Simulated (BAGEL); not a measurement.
# CuAsH4 (SMILES [H][Cu]<-[AsH3]): B3LYP/cc-pVDZ (density fitting with qzvpp-jkfit)

What is the energy change on altering one bond length of CuAsH4 at B3LYP/cc-pVDZ (density fitting with qzvpp-jkfit)? 

The calculation is run with BAGEL 1.2.2.

8 further runs of the same task are left out: 8 that didn't finish.

## Step 1: The system as given

CuAsH4: 6 atoms, total charge 0, spin state singlet. SMILES: `[H][Cu]<-[AsH3]`. The shape comes from GFN2-xTB, which is rough for such elements, and wasn't checked as a minimum.

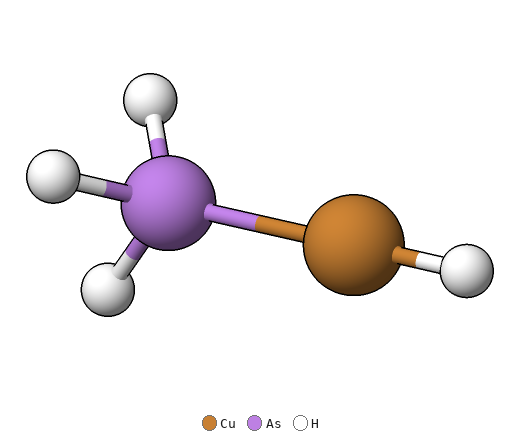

Viewed from a chosen angle; copper orange, arsenic purple, hydrogen white.

## Step 2: A single-point energy at B3LYP/cc-pVDZ (density fitting with qzvpp-jkfit)

File input.json:

```json
{ "bagel": [

{
  "title": "molecule",
  "basis": "cc-pvdz.json",
  "df_basis": "qzvpp-jkfit",
  "angstrom": true,
  "geometry": [
    { "atom": "Cu", "xyz": [    0.000720,    0.011210,   -1.762850 ] },
    { "atom": "As", "xyz": [   -0.007810,   -0.015110,    0.629670 ] },
    { "atom": "H", "xyz": [    0.775190,   -0.970950,    1.450720 ] },
    { "atom": "H", "xyz": [   -1.221000,   -0.199010,    1.465190 ] },
    { "atom": "H", "xyz": [    0.442060,    1.142740,    1.440560 ] },
    { "atom": "H", "xyz": [    0.010840,    0.031110,   -3.223300 ] }
  ]
},
{
  "title": "ks",
  "xc_func": "b3lyp",
  "charge": 0
},
{
  "title": "print",
  "file": "orbitals.molden",
  "orbitals": true
}

]}
```

The basis set cc-pVDZ is read from a file made from the Basis Set Exchange's data (not shown).

Command:

```bash
$ BAGEL_NUM_THREADS=1 BAGEL input.json > input.out
```

The program printed:

```text
* using 1 threads per process

  ===============================================================
  ===============================================================

  *** Geometry ***

  { "atom" : "Cu", "xyz" : [      0.001361,      0.021184,     -3.331304 ] },
  { "atom" : "As", "xyz" : [     -0.014759,     -0.028554,      1.189904 ] },
  { "atom" : "H", "xyz" : [      1.464897,     -1.834830,      2.741463 ] },
  { "atom" : "H", "xyz" : [     -2.307356,     -0.376074,      2.768808 ] },
  { "atom" : "H", "xyz" : [      0.835372,      2.159466,      2.722264 ] },
  { "atom" : "H", "xyz" : [      0.020485,      0.058789,     -6.091154 ] },

  Number of auxiliary basis functions:      602

  Since a DF basis is specified, we compute 2- and 3-index integrals:
    o Being stored without compression. Storage requirement is 0.039 GB

  Number of basis functions:       90
  Number of electrons      :       66

    * METHOD: MOLECULE                             0.50

  *** Kohn-Sham DFT ***

    * Removing 8611 points whose weight is below 1.00e-10
    * Grid points: 80825

  === Nuclear Repulsion ===
   276.4382092195

       - DIIS with orbital gradients will be used.

  === KS iteration (b3lyp / cc-pvdz.json) ===
      0      -3749.02398628          0.17053991           0.51
      1      -3663.47588790          0.17241956           0.47
      2      -3272.48551909          0.16538862           0.47
      3      -3720.20681375          0.23118503           0.46
      4      -3815.81037680          0.13234037           0.47
      5      -3870.72511541          0.10350988           0.47
      6      -3868.90348198          0.11579994           0.48
      7      -3830.01816009          0.15161775           0.46
      8      -3770.90750580          0.52871576           0.46
      9      -3856.39097344          0.15761809           0.45
     10      -3868.76201691          0.11670826           0.45
     11      -3873.24173699          0.10893693           0.45
     12      -3865.90966833          0.14099510           0.45
     13      -3811.10583602          0.25675801           0.44
     14      -3864.34496528          0.18696376           0.44
     15      -3878.40832496          0.03550116           0.44
     16      -3878.72554553          0.02066587           0.45
     17      -3878.75755740          0.01944705           0.45
     18      -3878.82820216          0.01244714           0.46
     19      -3878.87073135          0.00666278           0.46
     20      -3878.88368429          0.00025656           0.45
     21      -3878.88373208          0.00010617           0.46
     22      -3878.88373862          0.00002567           0.46
     23      -3878.88373890          0.00000749           0.46
     24      -3878.88373892          0.00000222           0.45
     25      -3878.88373892          0.00000251           0.46
     26      -3878.88373892          0.00000015           0.46
     27      -3878.88373892          0.00000005           0.46
     28      -3878.88373892          0.00000001           0.46
     29      -3878.88373892          0.00000000           0.46
    * SCF iteration converged.

    * Permanent dipole moment:
           (    0.010491,     0.026506,    -2.147352) a.u.

    * METHOD: KS                                  14.17

    * METHOD: PRINT                                0.01

  ===============================================================
```

Wall time 15 s (1 thread of Arm Neoverse V2, shared host); peak memory 0.4 GiB.

## Step 3: The distorted shape, same level

File dft.json:

```json
{ "bagel": [

{
  "title": "molecule",
  "basis": "cc-pvdz.json",
  "df_basis": "qzvpp-jkfit",
  "angstrom": true,
  "geometry": [
    { "atom": "Cu", "xyz": [       0.182718,       0.038798,      -1.888192 ] },
    { "atom": "As", "xyz": [       0.174188,       0.012478,       0.504328 ] },
    { "atom": "H", "xyz": [       0.957188,      -0.943362,       1.325378 ] },
    { "atom": "H", "xyz": [      -1.221000,      -0.199010,       1.465190 ] },
    { "atom": "H", "xyz": [       0.624058,       1.170328,       1.315218 ] },
    { "atom": "H", "xyz": [       0.192838,       0.058698,      -3.348642 ] }
  ]
},

{ "title": "ks", "xc_func": "b3lyp" },

{ "title": "print", "file": "orbitals.molden", "orbitals": true }

]}
```

The basis set cc-pVDZ is read from a file made from the Basis Set Exchange's data (not shown).

Command:

```bash
$ BAGEL_NUM_THREADS=1 BAGEL dft.json > dft.out
```

The program printed:

```text
* using 1 threads per process

  ===============================================================
  ===============================================================

  *** Geometry ***

  { "atom" : "Cu", "xyz" : [      0.345287,      0.073318,     -3.568166 ] },
  { "atom" : "As", "xyz" : [      0.329168,      0.023580,      0.953042 ] },
  { "atom" : "H", "xyz" : [      1.808823,     -1.782696,      2.504601 ] },
  { "atom" : "H", "xyz" : [     -2.307356,     -0.376074,      2.768808 ] },
  { "atom" : "H", "xyz" : [      1.179299,      2.211599,      2.485402 ] },
  { "atom" : "H", "xyz" : [      0.364411,      0.110923,     -6.328016 ] },

  Number of auxiliary basis functions:      602

  Since a DF basis is specified, we compute 2- and 3-index integrals:
    o Being stored without compression. Storage requirement is 0.039 GB

  Number of basis functions:       90
  Number of electrons      :       66

    * METHOD: MOLECULE                             0.50

  *** Kohn-Sham DFT ***

    * Removing 8410 points whose weight is below 1.00e-10
    * Grid points: 81026

  === Nuclear Repulsion ===
   274.6388002346

       - DIIS with orbital gradients will be used.

  === KS iteration (b3lyp / cc-pvdz.json) ===
      0      -3749.26775113          0.16988847           0.50
      1      -3664.30440578          0.16933602           0.45
      2      -3273.37392139          0.16511217           0.45
      3      -3797.19116167          0.39886080           0.46
      4      -3810.70807015          0.15611856           0.45
      5      -3870.72384316          0.09978659           0.45
      6      -3869.58711293          0.11075870           0.45
      7      -3819.94205939          0.17269427           0.49
      8      -3849.11521037          0.24710030           0.47
      9      -3866.55559943          0.12928842           0.47
     10      -3871.62339657          0.10450491           0.48
     11      -3875.24151713          0.08835470           0.47
     12      -3872.17029150          0.11854081           0.46
     13      -3829.09341025          0.16570098           0.45
     14      -3875.60014529          0.09860922           0.44
     15      -3875.72255461          0.09654563           0.44
     16      -3871.54919057          0.12308229           0.45
     17      -3864.69710458          0.15098634           0.44
     18      -3865.95148040          0.14336592           0.45
     19      -3831.32178822          0.16626002           0.46
     20      -3867.24857317          0.13538767           0.46
     21      -3871.20571283          0.11812203           0.46
     22      -3867.62282841          0.12957929           0.46
     23      -3873.61746411          0.12202639           0.46
     24      -3871.69333779          0.13605312           0.45
     25      -3828.02268484          0.15847396           0.46
     26      -3869.90473402          0.13592517           0.45
     27      -3868.27284233          0.15285909           0.45
     28      -3861.60114713          0.15361697           0.46
     29      -3861.59797649          0.15072391           0.45
     30      -3860.66456392          0.15391388           0.45
     31      -3808.76332798          0.26272423           0.45
     32      -3876.87697609          0.08421564           0.46
     33      -3857.62587524          0.18800725           0.46
     34      -3844.62419696          0.20353740           0.46
     35      -3843.34799965          0.18882544           0.45
     36      -3870.59963367          0.13874725           0.46
     37      -3878.80978164          0.01102176           0.46
     38      -3878.82810860          0.00799679           0.45
     39      -3878.86994954          0.00433665           0.45
     40      -3878.87186003          0.00363577           0.45
     41      -3878.87292073          0.00297854           0.44
     42      -3878.87572537          0.00032554           0.44
     43      -3878.87576986          0.00006212           0.44
     44      -3878.87577110          0.00000964           0.44
     45      -3878.87577117          0.00000269           0.44
     46      -3878.87577117          0.00000096           0.44
     47      -3878.87577117          0.00000032           0.44
     48      -3878.87577117          0.00000016           0.44
     49      -3878.87577117          0.00000003           0.44
     50      -3878.87577117          0.00000002           0.43
     51      -3878.87577117          0.00000001           0.44
    * SCF iteration converged.

    * Permanent dipole moment:
           (   -0.058205,     0.015300,    -2.061318) a.u.

    * METHOD: KS                                  23.96

    * METHOD: PRINT                                0.01

  ===============================================================
```

Run time: 25 s. Hardware: 1 thread of Arm Neoverse V2, shared host; peak memory 0.4 GiB.

## Step 4: Summary of results

At B3LYP/cc-pVDZ (density fitting with qzvpp-jkfit):

| quantity | value |
| --- | --- |
| first shape: total energy | -3878.88374 Eh |
| first shape: dipole moment | 5.46 D |
| first shape: HOMO energy | -5.93 eV |
| first shape: LUMO energy | -0.98 eV |
| first shape: HOMO–LUMO gap | 4.95 eV |
| distorted shape: total energy | -3878.87577 Eh |
| distorted shape: dipole moment | 5.24 D |
| distorted shape: HOMO energy | -6.00 eV |
| distorted shape: LUMO energy | -1.63 eV |
| distorted shape: HOMO–LUMO gap | 4.37 eV |
| energy change with the As2–H4 bond stretched from 1.485 to 1.707 Å | 0.217 eV |

With the As2–H4 bond stretched from 1.485 to 1.707 Å the energy rises by 0.22 eV (20.9 kJ/mol). The first shape isn't relaxed at this level, so the change isn't measured from a minimum.
